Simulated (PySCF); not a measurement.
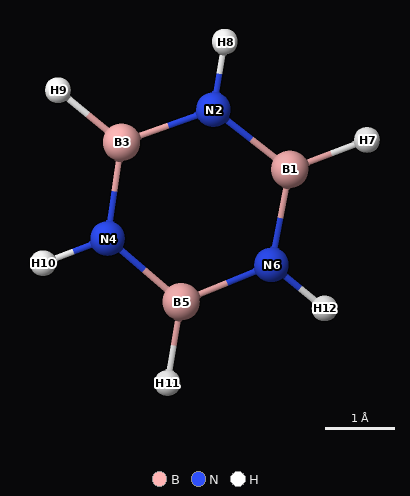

Figure 1. The structure as given in the input (ball-and-stick view, seen on its broad side; atoms are numbered from 1 in the order of the input). Bond lengths as drawn: B–H 1.21 Å, B–N 1.43 Å and H–N 1.01 Å.

# Two runs on B$_{3}$N$_{3}$H$_{6}$

System: B$_{3}$N$_{3}$H$_{6}$ (borazine), SMILES B1NBNBN1.
Method of run A: TDDFT PBE0/aug-cc-pVDZ, vertical, gas phase, core orbitals frozen in the response (PySCF 2.14.0).

The geometry comes from this level: PBE0-D3(BJ)/def2-SVP. Text and figures count atoms from 1; the logs count them from 0 in places.

Input, run A:
```
{"job": {"kind": "uv", "xc": "PBE0", "basis": "aug-cc-pVDZ"}, "charge": 0, "multiplicity": 1}
B      1.001928    -1.054577    -0.087117
N      1.365433     0.285585     0.240390
B      0.409933     1.341501     0.331888
N     -0.955944     1.013368     0.083734
B     -1.382501    -0.308201    -0.244189
N     -0.380230    -1.320337    -0.322033
H      1.832021    -1.931163    -0.163576
H      2.339694     0.497191     0.409553
H      0.745568     2.470275     0.608407
H     -1.650296     1.745945     0.144847
H     -2.547939    -0.559774    -0.448437
H     -0.659808    -2.263943    -0.554527
```

The first line tells a small driver script what to run in PySCF; the rest is the geometry in Å.

Launched with:
```bash
OMP_NUM_THREADS=1 python <driver script> task.json out
```

Hardware: 1 CPU thread, shared host.

Output (run A):
```
coarse grid: 10168 points
cycle   1  E = -242.3156991006  dE =  7.694e-01  |g| = 5.244e-01  |ddm| = 8.618e+00
cycle   2  E = -242.2659118349  dE =  4.979e-02  |g| = 7.142e-01  |ddm| = 2.140e+00
cycle   3  E = -242.3807375790  dE = -1.148e-01  |g| = 3.843e-02  |ddm| = 9.943e-01
cycle   4  E = -242.3810639189  dE = -3.263e-04  |g| = 1.443e-02  |ddm| = 1.083e-01
cycle   5  E = -242.3811182959  dE = -5.438e-05  |g| = 2.476e-03  |ddm| = 3.863e-02
cycle   6  E = -242.3811198923  dE = -1.596e-06  |g| = 1.463e-04  |ddm| = 6.085e-03
final grid: 98832 points
cycle   7  E = -242.3954730711  dE = -2.478e-05  |g| = 9.430e-03  |ddm| = 1.551e-01
cycle   8  E = -242.3954541338  dE =  1.894e-05  |g| = 1.344e-02  |ddm| = 3.299e-02
cycle   9  E = -242.3954935484  dE = -3.941e-05  |g| = 3.150e-04  |ddm| = 1.844e-02
cycle  10  E = -242.3954935799  dE = -3.146e-08  |g| = 1.096e-04  |ddm| = 1.440e-03
cycle  11  E = -242.3954935827  dE = -2.816e-09  |g| = 2.759e-05  |ddm| = 2.465e-04
cycle  12  E = -242.3954935829  dE = -1.642e-10  |g| = 1.020e-05  |ddm| = 6.033e-05
converged SCF energy = -242.3954935829

Static polarisability (au): isotropic 62.647, principal 44.214 71.862 71.865

Singlet excitations
state   eV       nm        f      main configurations
  1   6.7486    183.7   0.00000   H-1->L+1 0.26, H->L+2 0.26, H->L+1 0.23
  2   7.1020    174.6   0.00000   H->L 0.90
  3   7.1024    174.6   0.00000   H-1->L 0.90
  4   7.3894    167.8   0.00000   H->L+1 0.26, H-1->L+2 0.26, H-1->L+1 0.23
  5   7.4728    165.9   0.04557   H->L+4 0.40, H-1->L+3 0.40
  6   7.6390    162.3   0.00102   H-1->L+3 0.37, H->L+4 0.37
  7   7.6391    162.3   0.00018   H->L+3 0.37, H-1->L+4 0.37
  8   7.6508    162.1   0.32712   H->L+2 0.43, H-1->L+1 0.43, H-1->L+5 0.10
  9   7.6509    162.1   0.32627   H-1->L+2 0.42, H->L+1 0.42, H->L+5 0.10
 10   7.7224    160.6   0.05500   H-2->L+2 0.46, H-3->L+1 0.46

Triplet excitations (Tamm-Dancoff, eV): 6.1688 6.3614 6.3615 6.4754
```

The input of run B differs as follows (lines with − go, lines with + come):
```diff
-"basis": "aug-cc-pVDZ"
+"basis": "6-31+G*"
```

How does run B compare with run A?

The total energy of run B is 17.9 kcal/mol higher, which measures the change of settings and not a stability. The LUMO goes from 0.00 to 0.23 eV. The lowest excitation goes from 6.75 to 6.82 eV. The strongest computed line goes from 7.65 to 7.72 eV (the strongest in each run, whichever transition that is). The number of SCF iterations is the same. The basis functions go from 192 to 120.

Output (run B):
```
coarse grid: 10168 points
cycle   1  E = -242.3456578818  dE =  7.657e-01  |g| = 5.220e-01  |ddm| = 3.274e+00
cycle   2  E = -242.3017491885  dE =  4.391e-02  |g| = 6.943e-01  |ddm| = 1.037e+00
cycle   3  E = -242.4111464161  dE = -1.094e-01  |g| = 4.199e-02  |ddm| = 6.038e-01
cycle   4  E = -242.4115220904  dE = -3.757e-04  |g| = 1.590e-02  |ddm| = 5.431e-02
cycle   5  E = -242.4115878486  dE = -6.576e-05  |g| = 1.645e-03  |ddm| = 1.901e-02
cycle   6  E = -242.4115885952  dE = -7.466e-07  |g| = 1.075e-04  |ddm| = 2.843e-03
final grid: 98832 points
cycle   7  E = -242.3668726216  dE = -1.780e-05  |g| = 9.501e-03  |ddm| = 2.951e-02
cycle   8  E = -242.3668542699  dE =  1.835e-05  |g| = 1.339e-02  |ddm| = 1.754e-02
cycle   9  E = -242.3668936570  dE = -3.939e-05  |g| = 3.293e-04  |ddm| = 9.786e-03
cycle  10  E = -242.3668936914  dE = -3.444e-08  |g| = 1.081e-04  |ddm| = 5.067e-04
cycle  11  E = -242.3668936941  dE = -2.626e-09  |g| = 2.459e-05  |ddm| = 1.256e-04
cycle  12  E = -242.3668936942  dE = -1.229e-10  |g| = 1.060e-05  |ddm| = 3.247e-05
converged SCF energy = -242.3668936942

Static polarisability (au): isotropic 57.648, principal 38.971 66.985 66.988

Singlet excitations
state   eV       nm        f      main configurations
  1   6.8239    181.7   0.00000   H->L+2 0.26, H-1->L+1 0.26, H->L+1 0.23
  2   7.2172    171.8   0.00000   H->L 0.89
  3   7.2176    171.8   0.00000   H-1->L 0.89
  4   7.4550    166.3   0.00000   H->L+1 0.26, H-1->L+2 0.26, H->L+2 0.23
  5   7.5458    164.3   0.05384   H->L+4 0.38, H-1->L+3 0.37, H->L+3 0.11
  6   7.7199    160.6   0.32834   H->L+2 0.41, H-1->L+1 0.41, H-1->L+5 0.09
  7   7.7199    160.6   0.32677   H-1->L+2 0.40, H->L+1 0.40, H->L+5 0.09
  8   7.7289    160.4   0.00207   H-1->L+3 0.44, H->L+4 0.44, H->L 0.09
  9   7.7290    160.4   0.00032   H->L+3 0.45, H-1->L+4 0.44, H-1->L 0.09
 10   7.8364    158.2   0.00070   H-1->L+4 0.38, H->L+3 0.38, H-1->L+3 0.11

Triplet excitations (Tamm-Dancoff, eV): 6.2198 6.4274 6.4275 6.5596
```

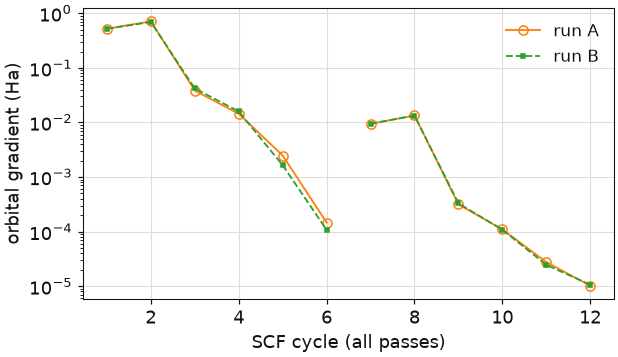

Figure 2. Convergence of the two runs: orbital gradient against the SCF cycle. A break in a curve parts two SCF passes (coarse and final grid). Run A takes 12 cycles in all, and run B takes 12.

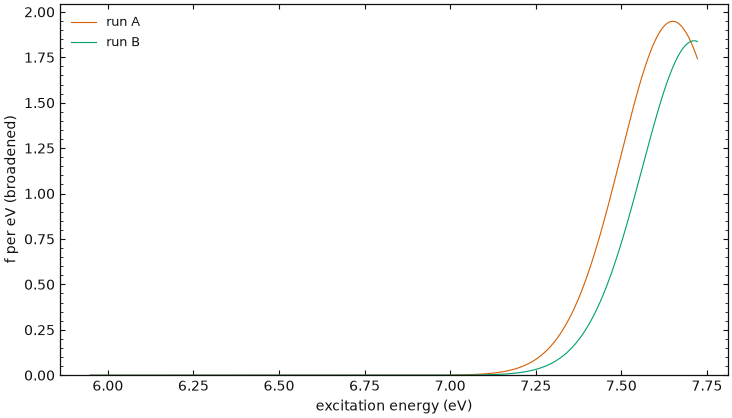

Figure 3. Absorption of the two runs from their computed states, each broadened by a Gaussian of 0.35 eV full width; the range ends where the shorter list of states ends.

The two runs side by side:

```csv
quantity,run A,run B
outcome,converged,converged
total energy (hartree),−242.395494,−242.366894
HOMO (eV),−8.16,−8.13
LUMO (eV),0.00,0.23
dipole moment (D),0.00,0.00
lowest excitation (eV),6.75,6.82
SCF iterations,12,12
strongest computed line (eV),7.65,7.72
basis functions,192,120
wall time (shared host),23 s,12 s
```

Hardware used for the timed runs behind this: one thread of Arm Neoverse V2. The machines were shared with other jobs.
